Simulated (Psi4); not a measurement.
Geometry relaxation, with input and output: SiCl3 (part 1 of 4)

SiCl3, multiplicity 2, SMILES Cl[Si](Cl)Cl, computed with TPSSh/def2-SVP, UKS, dispersion D3(BJ) (Psi4 1.11).

The geometry comes from this level: PBE0-D4/def2-TZVP.

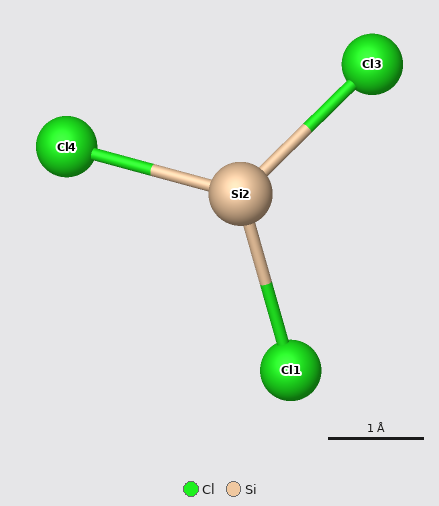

The structure as given in the input (ball-and-stick view, seen on its broad side; atoms are numbered from 1 in the order of the input). Bond lengths as drawn: Cl–Si 2.04 Å.

Summary

```json
{"quantity": "outcome", "value": "converged"}
{"quantity": "total energy", "value": "−1669.738099 hartree"}
{"quantity": "dispersion energy", "value": "−0.007366 hartree"}
{"quantity": "basis functions", "value": "72"}
{"quantity": "⟨S²⟩", "value": "0.752"}
{"quantity": "dipole moment", "value": "0.78 D"}
{"quantity": "hardware", "value": "1 thread of AMD EPYC (Zen 3), 32 GiB of memory available, shared host"}
{"quantity": "wall time", "value": "41 s"}
{"quantity": "peak memory", "value": "0.58 GiB"}
```

Input (job.py)
```python
import psi4

psi4.set_memory('1600 MB')
psi4.set_num_threads(1)
psi4.core.set_output_file('output.dat', False)

mol = psi4.geometry("""
0 2
Cl    -1.524800    -0.591600     1.030100
Si     0.116100     0.389400     0.310600
Cl     1.694700    -0.903800     0.219000
Cl    -0.286000     1.105900    -1.559700
""")

options = {'basis': 'def2-SVP', 'reference': 'uks', 'geom_maxiter': 60}
psi4.set_options(options)

result, w = psi4.optimize('tpssh-d3(bj)', return_wfn=True)
print(f'total energy {result:.8f} hartree = {result * 27.211386:.5f} eV')
mol.save_xyz_file('final.xyz', False)
for k, v in sorted(psi4.core.scalar_variables().items()):
    print(f'{k:45s} {v:18.10f}')
```

Launch command:
```bash
python job.py
```

Output
```
gradient() will perform analytic gradient computation.

   => Loading Basis Set <=

    Name: DEF2-SVP
    Role: ORBITAL
    Keyword: BASIS

   => TPSSH-D3(BJ): Empirical Dispersion <=

        s6 =       1.000000
        s8 =       2.238200
        a1 =       0.452900
        a2 =       4.655000

         ---------------------------------------------------------
                                   SCF
                              UKS Reference
                        1 Threads,   1525 MiB Core
         ---------------------------------------------------------

  ==> Geometry <==

    Molecular point group: c1
    Full point group: C1

    Geometry (in Angstrom), charge = 0, multiplicity = 2:

       Center              X                  Y                   Z               Mass
    ------------   -----------------  -----------------  -----------------  -----------------
         CL          -1.518691169935    -0.571084636969     1.046442830475    34.968852682000
         SI           0.122208830065     0.409915363031     0.326942830475    27.976926534650
         CL           1.700808830065    -0.883284636969     0.235342830475    34.968852682000
         CL          -0.279891169935     1.126415363031    -1.543357169525    34.968852682000

  Running in c1 symmetry.

  Rotational constants: A =      0.08235  B =      0.08231  C =      0.04334 [cm^-1]
  Rotational constants: A =   2468.86506  B =   2467.57325  C =   1299.29115 [MHz]
  Nuclear repulsion =  322.527487108846572

  Charge       = 0
  Multiplicity = 2
  Electrons    = 65
  Nalpha       = 33
  Nbeta        = 32

  ==> Algorithm <==

  SCF Algorithm Type is DF.
  DIIS enabled.
  MOM disabled.
  Fractional occupation disabled.
  Guess Type is SAD.
  Energy threshold   = 1.00e-08
  Density threshold  = 1.00e-08
  Integral threshold = 1.00e-12

  ==> Primary Basis <==

  Basis Set: DEF2-SVP
    Blend: DEF2-SVP
    Number of shells: 32
    Number of basis functions: 72
    Number of Cartesian functions: 76
    Spherical Harmonics?: true
    Max angular momentum: 2

  ==> DFT Potential <==

   => LibXC <=

    Version 7.1.2

   => Composite Functional: TPSSH-D3BJ2B <=

    TPSSh-d3bj2b Hyb-GGA Exchange-Correlation Functional

    Deriv               =              1
    GGA                 =           TRUE
    Meta                =           TRUE

    Exchange Hybrid     =           TRUE
    MP2 Hybrid          =          FALSE

   => Exchange Functionals <=

    0.9000   Tao, Perdew, Staroverov & Scuseria

   => Exact (HF) Exchange <=

    0.1000               HF

   => Correlation Functionals <=

    1.0000   Tao, Perdew, Staroverov & Scuseria

   => LibXC Density Thresholds  <==

    XC_HYB_MGGA_XC_TPSSH:  1.00E-15

   => Molecular Quadrature <=

    Radial Scheme          =       TREUTLER
    Pruning Scheme         =           NONE
    Nuclear Scheme         =       TREUTLER

    Blocking Scheme        =         OCTREE
    BS radius alpha        =              1
    Pruning alpha          =              1
    Radial Points          =             75
    Spherical Points       =            302
    Total Points           =          83746
    Total Blocks           =            702
    Max Points             =            254
    Max Functions          =             66
    Weights Tolerance      =       1.00E-15

   => Loading Basis Set <=

    Name: (DEF2-SVP AUX)
    Role: JKFIT
    Keyword: DF_BASIS_SCF

  ==> Integral Setup <==

  DFHelper Memory: AOs need 0.022 GiB; user supplied 0.807 GiB.
  SCF_SUBTYPE=INCORE selected. In-core MEM_DF algorithm will be used.
  Using in-core AOs.

  ==> MemDFJK: Density-Fitted J/K Matrices <==

    J tasked:                   Yes
    K tasked:                   Yes
    wK tasked:                   No
    Memory [MiB]:               826
    Algorithm:                 Core
    Schwarz Cutoff:           1E-12
    Mask sparsity (%):       4.1667
    Fitting Condition:        1E-10

   => Auxiliary Basis Set <=

  Basis Set: (DEF2-SVP AUX)
    Blend: DEF2-UNIVERSAL-JKFIT
    Number of shells: 152
    Number of basis functions: 512
    Number of Cartesian functions: 620
    Spherical Harmonics?: true
    Max angular momentum: 4

  Cached 100.0% of DFT collocation blocks in 0.311 [GiB].

  Minimum eigenvalue in the overlap matrix is 1.6528567699E-02.
  Reciprocal condition number of the overlap matrix is 4.9016164684E-03.
    Using symmetric orthogonalization.

  ==> Pre-Iterations <==

  SCF Guess: Superposition of Atomic Densities via on-the-fly atomic UHF (no occupation information).

   -------------------------
    Irrep   Nso     Nmo
   -------------------------
     A         72      72
   -------------------------
    Total      72      72
   -------------------------

  ==> Iterations <==

                           Total Energy        Delta E     RMS |[F,P]|

   @DF-UKS iter SAD: -1669.75463195422390   -1.66975e+03   0.00000e+00
   @DF-UKS iter   1: -1669.70364664358340    5.09853e-02   3.69455e-03 DIIS/ADIIS
   @DF-UKS iter   2: -1669.71955709873964   -1.59105e-02   2.67381e-03 DIIS/ADIIS
   @DF-UKS iter   3: -1669.73643555469084   -1.68785e-02   5.37897e-04 DIIS/ADIIS
   @DF-UKS iter   4: -1669.73733789431776   -9.02340e-04   1.22920e-04 DIIS/ADIIS
   @DF-UKS iter   5: -1669.73739078548965   -5.28912e-05   2.59839e-05 DIIS
   @DF-UKS iter   6: -1669.73739329335399   -2.50786e-06   7.59891e-06 DIIS
   @DF-UKS iter   7: -1669.73739347452783   -1.81174e-07   1.33278e-06 DIIS
   @DF-UKS iter   8: -1669.73739348402341   -9.49558e-09   1.75666e-07 DIIS
   @DF-UKS iter   9: -1669.73739348426307   -2.39652e-10   3.27884e-08 DIIS
   @DF-UKS iter  10: -1669.73739348427011   -7.04858e-12   3.86983e-09 DIIS
  Energy and wave function converged.

  ==> Post-Iterations <==

   Electrons on quadrature grid:
      Nalpha   =   33.0000000031 ; deviation = 3.083e-09
      Nbeta    =   31.9999998850 ; deviation = -1.150e-07
      Ntotal   =   64.9999998881 ; deviation = -1.119e-07

   @Spin Contamination Metric:   1.969090692E-03
   @S^2 Expected:                7.500000000E-01
   @S^2 Observed:                7.519690907E-01
   @S   Expected:                5.000000000E-01
   @S   Observed:                5.000000000E-01

    Orbital Energies [Eh]
    ---------------------

    Alpha Occupied:

       1A   -101.373236     2A   -101.373167     3A   -101.373161
       4A    -66.089392     5A     -9.401279     6A     -9.401250
       7A     -9.401247     8A     -7.154802     9A     -7.154790
      10A     -7.154782    11A     -7.147875    12A     -7.147867
      13A     -7.147863    14A     -7.147238    15A     -7.147230
      16A     -7.147219    17A     -5.324658    18A     -3.676442
      19A     -3.675947    20A     -3.675935    21A     -0.854622
      22A     -0.819663    23A     -0.819654    24A     -0.524238
      25A     -0.424042    26A     -0.424028    27A     -0.385298
      28A     -0.351686    29A     -0.351668    30A     -0.331669
      31A     -0.331655    32A     -0.317126    33A     -0.236642

    Alpha Virtual:

      34A     -0.001795    35A      0.004094    36A      0.004151
      37A      0.119868    38A      0.284681    39A      0.284716
      40A      0.315691    41A      0.315707    42A      0.352025
      43A      0.380203    44A      0.482189    45A      0.482223
      46A      0.580659    47A      0.580672    48A      0.670832
      49A      0.699492    50A      0.726695    51A      0.726702
      52A      0.731057    53A      0.732033    54A      0.732038
      55A      0.732986    56A      0.741280    57A      0.741298
      58A      0.770474    59A      0.806040    60A      0.806050
      61A      0.810887    62A      0.937278    63A      0.940273
      64A      0.940308    65A      0.963802    66A      0.963926
      67A      1.034729    68A      1.034970    69A      1.034999
      70A      1.327199    71A      1.327295    72A      1.335556

    Beta Occupied:

       1A   -101.372364     2A   -101.372295     3A   -101.372289
       4A    -66.086142     5A     -9.400490     6A     -9.400462
       7A     -9.400459     8A     -7.152990     9A     -7.152972
      10A     -7.152966    11A     -7.146783    12A     -7.146776
      13A     -7.146765    14A     -7.146658    15A     -7.146651
      16A     -7.146644    17A     -5.320383    18A     -3.672963
      19A     -3.672951    20A     -3.668411    21A     -0.849185
      22A     -0.814551    23A     -0.814542    24A     -0.510191
      25A     -0.417413    26A     -0.417399    27A     -0.370828
      28A     -0.347660    29A     -0.347643    30A     -0.328095
      31A     -0.328081    32A     -0.315536

    Beta Virtual:

      33A     -0.140331    34A      0.002599    35A      0.030217
      36A      0.030273    37A      0.127317    38A      0.290973
      39A      0.291010    40A      0.335270    41A      0.335290
      42A      0.373076    43A      0.431279    44A      0.495106
      45A      0.495147    46A      0.591520    47A      0.591535
      48A      0.676727    49A      0.704330    50A      0.730247
      51A      0.730254    52A      0.735454    53A      0.735457
      54A      0.736477    55A      0.736522    56A      0.751806
      57A      0.751827    58A      0.775511    59A      0.811064
      60A      0.811074    61A      0.823256    62A      0.938791
      63A      0.951178    64A      0.951204    65A      0.970480
      66A      0.970594    67A      1.043080    68A      1.043105
      69A      1.044331    70A      1.334806    71A      1.334903
      72A      1.341209

    Final Occupation by Irrep:
              A
    DOCC [    32 ]
    SOCC [     1 ]
    NA   [    33 ]
    NB   [    32 ]

  @DF-UKS Final Energy: -1669.73739348427011

   => Energetics <=

    Nuclear Repulsion Energy =            322.5274871088465716
    One-Electron Energy =               -2949.3105837861417058
    Two-Electron Energy =                1052.5513207550950483
    DFT Exchange-Correlation Energy =     -95.4982060538024626
    Empirical Dispersion Energy =          -0.0074115082673774
    VV10 Nonlocal Energy =                  0.0000000000000000
    Total Energy =                      -1669.7373934842701146

  UHF NO Occupations:
  HONO-2 :   31  A 1.9999070
  HONO-1 :   32  A 1.9993093
  HONO-0 :   33  A 1.0000000
  LUNO+0 :   34  A 0.0006907
  LUNO+1 :   35  A 0.0000930
  LUNO+2 :   36  A 0.0000929
  LUNO+3 :   37  A 0.0000286

Computation Completed

Properties will be evaluated at   0.000000,   0.000000,   0.000000 [a0]

Properties computed using the SCF density matrix

 Multipole Moments:

 ------------------------------------------------------------------------------------
     Multipole            Electronic (a.u.)      Nuclear  (a.u.)        Total (a.u.)
 ------------------------------------------------------------------------------------

 L = 1.  Multiply by 2.5417464519 to convert [e a0] to [Debye]
 Dipole X            :         -0.0345178            0.0921694            0.0576516
 Dipole Y            :         -0.1160699            0.3091565            0.1930866
 Dipole Z            :         -0.0925456            0.2465790            0.1540333
 Magnitude           :                                                    0.2536384

 ------------------------------------------------------------------------------------

	total time  =         11 seconds =       0.18 minutes

         ------------------------------------------------------------
                                   SCF GRAD
         ------------------------------------------------------------

  ==> Geometry <==

    Molecular point group: c1
    Full point group: C1

    Geometry (in Angstrom), charge = 0, multiplicity = 2:

       Center              X                  Y                   Z               Mass
    ------------   -----------------  -----------------  -----------------  -----------------
         CL          -1.518691169935    -0.571084636969     1.046442830475    34.968852682000
         SI           0.122208830065     0.409915363031     0.326942830475    27.976926534650
         CL           1.700808830065    -0.883284636969     0.235342830475    34.968852682000
         CL          -0.279891169935     1.126415363031    -1.543357169525    34.968852682000

  Nuclear repulsion =  322.527487108846572

  ==> Basis Set <==

  Basis Set: DEF2-SVP
    Blend: DEF2-SVP
    Number of shells: 32
    Number of basis functions: 72
    Number of Cartesian functions: 76
    Spherical Harmonics?: true
    Max angular momentum: 2

  ==> DFJKGrad: Density-Fitted SCF Gradients <==

    Gradient:                    1
    J tasked:                  Yes
    K tasked:                  Yes
    wK tasked:                  No
    Integrals threads:           1
    Memory [MiB]:             1144
    Schwarz Cutoff:          1E-12
    Fitting Condition:       1E-10

   => Auxiliary Basis Set <=

  Basis Set: (DEF2-SVP AUX)
    Blend: DEF2-UNIVERSAL-JKFIT
    Number of shells: 152
    Number of basis functions: 512
    Number of Cartesian functions: 620
    Spherical Harmonics?: true
    Max angular momentum: 4

   => Molecular Quadrature <=

    Radial Scheme          =       TREUTLER
    Pruning Scheme         =           NONE
    Nuclear Scheme         =       TREUTLER

    Blocking Scheme        =         OCTREE
    BS radius alpha        =              1
    Pruning alpha          =              1
    Radial Points          =             75
    Spherical Points       =            302
    Total Points           =          83746
    Total Blocks           =            702
    Max Points             =            254
    Max Functions          =             66
    Weights Tolerance      =       1.00E-15

  -Total Gradient:
     Atom            X                  Y                   Z
    ------   -----------------  -----------------  -----------------
       1        0.007937897844     0.004991058881    -0.003270072577
       2       -0.002458047367    -0.008276556683    -0.006577944276
       3       -0.007121669708     0.006413609615     0.000814317043
       4        0.001954031785    -0.003153884154     0.009163629131

	total time  =          1 seconds =       0.02 minutes

    			-----------------------------------------

    			 OPTKING 3.0: for geometry optimizations

    			        with contributions from

    			-----------------------------------------

	                            ===> Fragment 1 <==

	 Z (Atomic Numbers)          Masses                          Geom
	      17.000000            34.968853         -2.86991038 -1.07919356  1.97749036
	      14.000000            27.976927          0.23094122  0.77462777  0.61783241
	      17.000000            34.968853          3.21406288 -1.66916605  0.44473350
	      17.000000            34.968853         -0.52891766  2.12861654 -2.91652236

	 - Coordinate -           - BOHR/RAD -       - ANG/DEG -
	 R(1,2)           =         3.860130           2.042693
	 R(2,3)           =         3.860195           2.042727
	 R(2,4)           =         3.860354           2.042811
	 B(1,2,3)         =         1.909798         109.423364
	 B(1,2,4)         =         1.910078         109.439417
	 B(3,2,4)         =         1.910390         109.457305
	 O(1,2,3,4)       =        -0.956827         -54.822175
	 O(3,2,1,4)       =         0.956671          54.813215
	 O(4,2,1,3)       =        -0.956531         -54.805185

	        --- Internal Coordinate Step in ANG or DEG, aJ/ANG or AJ/DEG ---
	-------------------------------------------------------------------------------
	           Coordinate      Previous         Force          Change          New
	           ----------      --------        ------          ------        ------
	               R(1,2)       2.04269        0.08149        0.01732       2.06001
	               R(2,3)       2.04273        0.07939        0.01687       2.05960
	               R(2,4)       2.04281        0.08112        0.01725       2.06006
	             B(1,2,3)     109.42336       -0.00002       -0.20301     109.22036
	             B(1,2,4)     109.43942        0.00001       -0.09503     109.34438
	             B(3,2,4)     109.45731       -0.00003       -0.21879     109.23852
	           O(1,2,3,4)     -54.82218       -0.00003       -0.40465     -55.22683
	           O(3,2,1,4)      54.81322        0.00005        0.46704      55.28025
	           O(4,2,1,3)     -54.80518       -0.00003       -0.41252     -55.21771
	-------------------------------------------------------------------------------

	                                 ==> Convergence Check <==

	Measures of convergence in internal coordinates in au.

	Criteria marked as inactive (o), active & met (*), and active & unmet ( ).

	----------------------------------------------------------------------------------------------~
	   Step    Total Energy     Delta E     Max Force     RMS Force      Max Disp      RMS Disp   ~
	----------------------------------------------------------------------------------------------~
	  Convergence Criteria     1.00e-06 *    3.00e-04 *             o    1.20e-03 *             o~
	----------------------------------------------------------------------------------------------~
	     1   -1669.73739348   -1.67e+03      9.89e-03      5.66e-03 o    3.27e-02      1.93e-02 o  ~
	----------------------------------------------------------------------------------------------

Next Geometry in Ang
	Fragment 1 (Ang)
```
